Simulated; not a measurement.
# C2H6OTe: rigid scan of one bond length, by script

How does the energy of C2H6OTe change as one bond is stretched? A script is to give a rigid scan of one bond length; the system is C2H6OTe. SMILES: C[Te]CO.

Program: an electronic-structure code through its Python package. Level of theory: B3LYP/def2-SVP. These are calculated values, not measurements.

**1. The system**

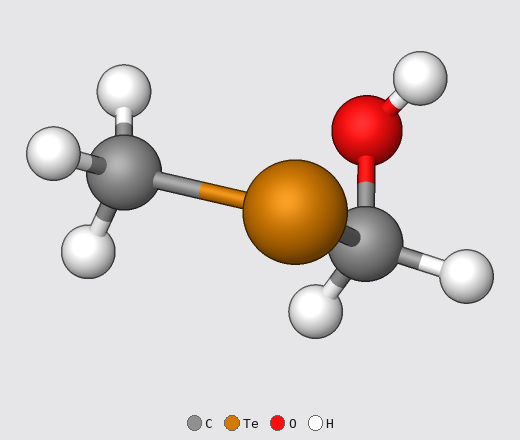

The starting structure, viewed from a chosen angle; carbon grey, tellurium orange, oxygen red, hydrogen white.

No structure file is read: the coordinates are typed or built in the script.

**2. The code**

c2h6ote_scan.py

```python
'''Potential curve of C2H6OTe along one bond.'''

import dft
from ase import Atoms
import numpy as np


def main() -> None:
    atoms = Atoms(['C', 'Te', 'C', 'O', 'H', 'H', 'H', 'H', 'H', 'H'], positions=[
        [-0.9816, 1.0979, -0.7435],
        [0.1273, 1.1418, 1.0457],
        [0.4825, -0.9587, 0.8321],
        [1.3235, -1.1993, -0.3216],
        [-0.3892, 0.8305, -1.627],
        [-1.4273, 2.1782, -0.9397],
        [-1.8481, 0.4334, -0.6479],
        [-0.4153, -1.4799, 0.7802],
        [1.0732, -1.3093, 1.7801],
        [2.1381, -0.7857, -0.1555],
    ])
    mol = dft.Crystal.molecule_from_ase(atoms)

    symbols = [site.symbol for site in mol.cartesian_sites]
    start = np.array([site.position_ang for site in mol.cartesian_sites])
    axis = (start[1] - start[2]) / np.linalg.norm(start[1] - start[2])
    moving = [0, 1, 4, 5, 6]
    lengths, energies = [1.884, 1.97, 2.055, 2.141, 2.227, 2.312, 2.398, 2.526], []
    for length in lengths:
        xyz = start.copy()
        xyz[moving] += (length - np.linalg.norm(start[1] - start[2])) * axis
        point = dft.Crystal.molecule()
        for symbol, xyz in zip(symbols, xyz):
            point = point.atom(symbol, xyz.tolist())
        model = (
            point.calculation()
            .basis(gaussian='def2-SVP')
            .functional('b3lyp')
        )
        r = model.run(threads=1, backend='cpu').report
        energies.append(r['free_energy_ev'])
        print(f'r = {length:6.3f} A  E = {energies[-1]:.5f} eV  <S^2> = {abs(r["mean_field"]["state"]["spin_squared"]):.3f}')

    # quartic fit about the minimum
    fit = np.polynomial.Polynomial.fit(lengths, np.array(energies) - min(energies), 4).convert()
    roots = [r.real for r in fit.deriv().roots() if abs(r.imag) < 1e-9 and fit.deriv(2)(r.real) > 0]
    r_e = min(roots, key=lambda r: abs(r - lengths[int(np.argmin(energies))]))
    print(f'minimum of the fit at {r_e:.4f} A, force constant {fit.deriv(2)(r_e):.2f} eV/A^2')


if __name__ == '__main__':
    main()
```

**3. What the engine is handed**

The engine receives this input (first run):

```yaml
crystal:
  periodic: [false, false, false]
  atoms:
    - { symbol: C, position_ang: [-0.9389623441441637, 0.8457592451430623, -0.7691402119673612] }
    - { symbol: Te, position_ang: [0.16993765585583637, 0.8896592451430622, 1.020059788032639] }
    - { symbol: C, position_ang: [0.4825, -0.9587, 0.8321] }
    - { symbol: O, position_ang: [1.3235, -1.1993, -0.3216] }
    - { symbol: H, position_ang: [-0.34656234414416365, 0.5783592451430623, -1.652640211967361] }
    - { symbol: H, position_ang: [-1.3846623441441637, 1.9260592451430623, -0.9653402119673611] }
    - { symbol: H, position_ang: [-1.8054623441441637, 0.18125924514306224, -0.6735402119673611] }
    - { symbol: H, position_ang: [-0.4153, -1.4799, 0.7802] }
    - { symbol: H, position_ang: [1.0732, -1.3093, 1.7801] }
    - { symbol: H, position_ang: [2.1381, -0.7857, -0.1555] }
basis:
  gaussian:
    orbitals: def2-SVP
hamiltonian:
  xc: b3lyp
```

**4. Running it**

Command:

```
> python c2h6ote_scan.py
```

What it wrote:

```text
r =  1.884 A  E = -11509.30927 eV  <S^2> = 0.000
r =  1.970 A  E = -11509.82859 eV  <S^2> = 0.000
r =  2.055 A  E = -11510.11991 eV  <S^2> = 0.000
r =  2.141 A  E = -11510.25613 eV  <S^2> = 0.000
r =  2.227 A  E = -11510.28062 eV  <S^2> = 0.000
r =  2.312 A  E = -11510.22869 eV  <S^2> = 0.000
r =  2.398 A  E = -11510.12364 eV  <S^2> = 0.000
r =  2.526 A  E = -11509.90645 eV  <S^2> = 0.000
minimum of the fit at 2.2048 A, force constant 11.30 eV/A^2
```

Run time: 25 s. Hardware: 1 thread of Arm Neoverse V2, shared host; peak memory 0.26 GiB.

**5. Inputs of later runs**

The engine's inputs for some of the other runs:

Run 2, against run 1:

```diff
@@ -4,2 +4,2 @@
-    - { symbol: C, position_ang: [-0.9389623441441637, 0.8457592451430623, -0.7691402119673612] }
-    - { symbol: Te, position_ang: [0.16993765585583637, 0.8896592451430622, 1.020059788032639] }
+    - { symbol: C, position_ang: [-0.9532300519978781, 0.9301323317047946, -0.7605603065688437] }
+    - { symbol: Te, position_ang: [0.15566994800212186, 0.9740323317047944, 1.0286396934311566] }
@@ -8,3 +8,3 @@
-    - { symbol: H, position_ang: [-0.34656234414416365, 0.5783592451430623, -1.652640211967361] }
-    - { symbol: H, position_ang: [-1.3846623441441637, 1.9260592451430623, -0.9653402119673611] }
-    - { symbol: H, position_ang: [-1.8054623441441637, 0.18125924514306224, -0.6735402119673611] }
+    - { symbol: H, position_ang: [-0.3608300519978781, 0.6627323317047945, -1.6440603065688435] }
+    - { symbol: H, position_ang: [-1.3989300519978782, 2.0104323317047945, -0.9567603065688436] }
+    - { symbol: H, position_ang: [-1.8197300519978783, 0.2656323317047945, -0.6649603065688436] }
```

Run 3, against run 1:

```diff
@@ -4,2 +4,2 @@
-    - { symbol: C, position_ang: [-0.9389623441441637, 0.8457592451430623, -0.7691402119673612] }
-    - { symbol: Te, position_ang: [0.16993765585583637, 0.8896592451430622, 1.020059788032639] }
+    - { symbol: C, position_ang: [-0.9673318562718983, 1.0135243358646462, -0.7520801675121693] }
+    - { symbol: Te, position_ang: [0.14156814372810173, 1.057424335864646, 1.0371198324878308] }
@@ -8,3 +8,3 @@
-    - { symbol: H, position_ang: [-0.34656234414416365, 0.5783592451430623, -1.652640211967361] }
-    - { symbol: H, position_ang: [-1.3846623441441637, 1.9260592451430623, -0.9653402119673611] }
-    - { symbol: H, position_ang: [-1.8054623441441637, 0.18125924514306224, -0.6735402119673611] }
+    - { symbol: H, position_ang: [-0.3749318562718983, 0.7461243358646462, -1.6355801675121693] }
+    - { symbol: H, position_ang: [-1.4130318562718982, 2.093824335864646, -0.9482801675121693] }
+    - { symbol: H, position_ang: [-1.8338318562718983, 0.3490243358646462, -0.6564801675121693] }
```

Run 5, against run 1:

```diff
@@ -4,2 +4,2 @@
-    - { symbol: C, position_ang: [-0.9389623441441637, 0.8457592451430623, -0.7691402119673612] }
-    - { symbol: Te, position_ang: [0.16993765585583637, 0.8896592451430622, 1.020059788032639] }
+    - { symbol: C, position_ang: [-0.9958672719793272, 1.1822705089881103, -0.7349203567151343] }
+    - { symbol: Te, position_ang: [0.11303272802067282, 1.22617050898811, 1.0542796432848658] }
@@ -8,3 +8,3 @@
-    - { symbol: H, position_ang: [-0.34656234414416365, 0.5783592451430623, -1.652640211967361] }
-    - { symbol: H, position_ang: [-1.3846623441441637, 1.9260592451430623, -0.9653402119673611] }
-    - { symbol: H, position_ang: [-1.8054623441441637, 0.18125924514306224, -0.6735402119673611] }
+    - { symbol: H, position_ang: [-0.4034672719793272, 0.9148705089881102, -1.6184203567151343] }
+    - { symbol: H, position_ang: [-1.441567271979327, 2.26257050898811, -0.9311203567151343] }
+    - { symbol: H, position_ang: [-1.8623672719793272, 0.5177705089881102, -0.6393203567151343] }
```

Lines on the test bed's own set-up are left out of the output.

**6. Run by run**

From the records of these 8 runs:

| run | distance (Å) | energy from run 5 (eV) | SCF cycles | CPU time (s) |
| --- | --- | --- | --- | --- |
| 1 | 1.88 | 0.9713 | 17 | 3.1 |
| 2 | 1.97 | 0.4520 | 18 | 3.1 |
| 3 | 2.06 | 0.1607 | 18 | 3.1 |
| 4 | 2.14 | 0.0245 | 18 | 3 |
| 5 | 2.23 | 0.0000 | 18 | 3.1 |
| 6 | 2.31 | 0.0519 | 18 | 2.8 |
| 7 | 2.40 | 0.1570 | 18 | 3 |
| 8 | 2.53 | 0.3742 | 18 | 3 |

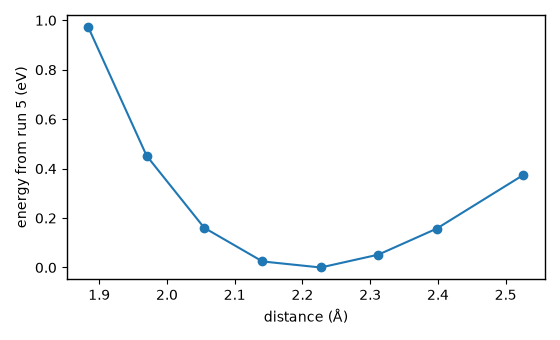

Energy against distance; lines join the points.

**7. Summary of results**

```
                        quantity     value
bond length at the fit's minimum  2.2048 Å
                   runs compared         8
                 range of energy  0.971 eV
      lowest point, distance (Å)      2.23
```

The curve has its lowest point inside the range, at 2.23. The ends stand 0.971 and 0.374 eV above it. The distance scanned is the script's pair 2, 1. The rest of the molecule is held rigid at a force-field or estimated start geometry, and the basis set is modest; single-reference methods fail as a bond breaks. def2 sets replace the cores of elements past krypton by effective core potentials. b3lyp holds the VWN-RPA fit, as in Gaussian; the form of ORCA and Turbomole is b3lyp5. The orbitals are restricted, so S² is zero by construction.
